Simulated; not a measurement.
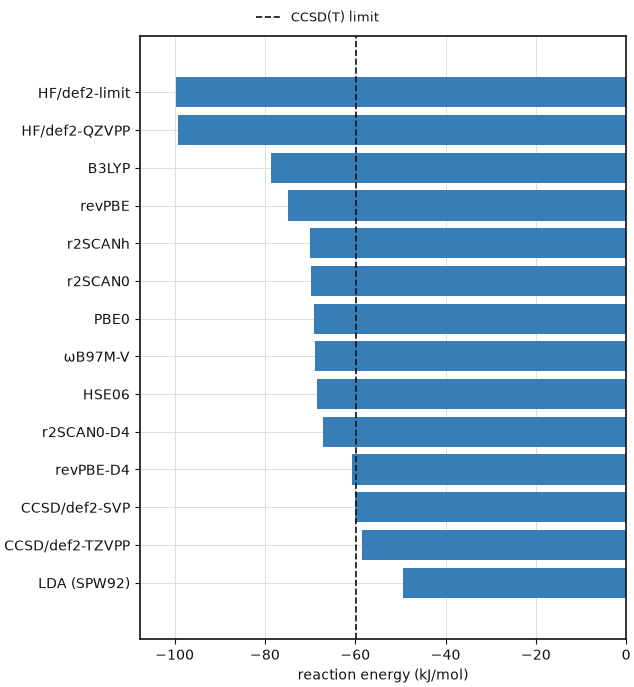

Electronic reaction energy of C₃H₉CdNS (C[S][Cd][N](C)C) + HF (F) → CH₃CdFS (C[S][Cd][F]) + C₂H₇N (CNC) (SMILES in brackets) at several levels (functionals in def2-TZVPP unless a basis is named), isolated molecules at PBE0-D4 triple-zeta geometries, minima by their frequencies, no zero-point or thermal terms. The line is frozen-core CCSD(T) at the basis limit (MP2 extrapolated from triple and quadruple zeta, plus CCSD(T) less MP2 in a smaller set). No dispersion term is added to B3LYP, revPBE, r2SCANh, r2SCAN0, PBE0 and HSE06. The distance of CCSD/def2-SVP and CCSD/def2-TZVPP to the limit includes basis error. Core potentials past Kr. The limit lies 8.2 kJ/mol from CCSD(T)/def2-TZVPP, so the line itself is uncertain by a part of that.

> What range do the values span, the line included?

From −99.8 kJ/mol (HF/def2-limit) to −49.4 kJ/mol (LDA (SPW92)).

> Give the values.

```csv
level,kJ/mol,less CCSD(T) limit
HF/def2-limit,−99.8,−39.9
HF/def2-QZVPP,−99.3,−39.5
B3LYP,−78.7,−18.9
revPBE,−74.9,−15.1
r2SCANh,−70.1,−10.3
r2SCAN0,−69.8,−9.9
PBE0,−69.1,−9.3
ωB97M-V,−68.9,−9.0
HSE06,−68.4,−8.6
r2SCAN0-D4,−67.1,−7.3
revPBE-D4,−60.6,−0.8
CCSD/def2-SVP,−60.0,−0.2
CCSD/def2-TZVPP,−58.4,1.4
LDA (SPW92),−49.4,10.4
CCSD(T) limit,−59.8,0.0
```

Note: outer-core shells are correlated without core-valence functions, which makes the correlated values less sure; one conformer of each flexible molecule.
